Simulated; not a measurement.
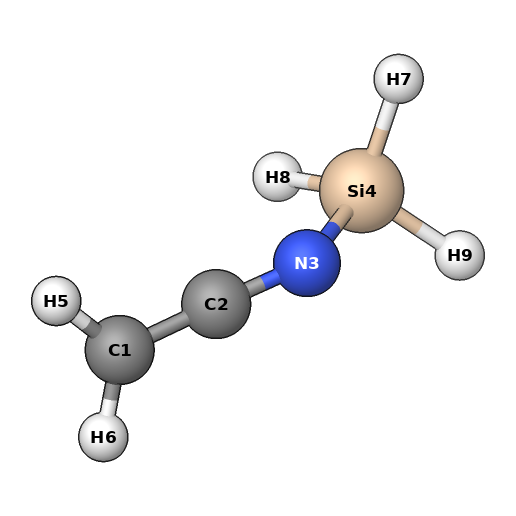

The atoms are numbered. The computed structure is the end point of a PBE0-D4/def2-TZVP optimisation. No frequency run is at hand to confirm it as a minimum.

Estimate the angles C2–C1–H5, C1–C2–N3, C2–N3–Si4, N3–Si4–H8, N3–Si4–H7.

| angle | degrees |
| --- | --- |
| C2–C1–H5 | 120.1 |
| C1–C2–N3 | 177.3 |
| C2–N3–Si4 | 133.7 |
| N3–Si4–H8 | 112.2 |
| N3–Si4–H7 | 107.2 |

The PBE0-D4/def2-TZVP run behind this (9 atoms in its input) took 27 s of wall time on 2 threads of Arm Neoverse V1. The host was shared, and the program was a development build.
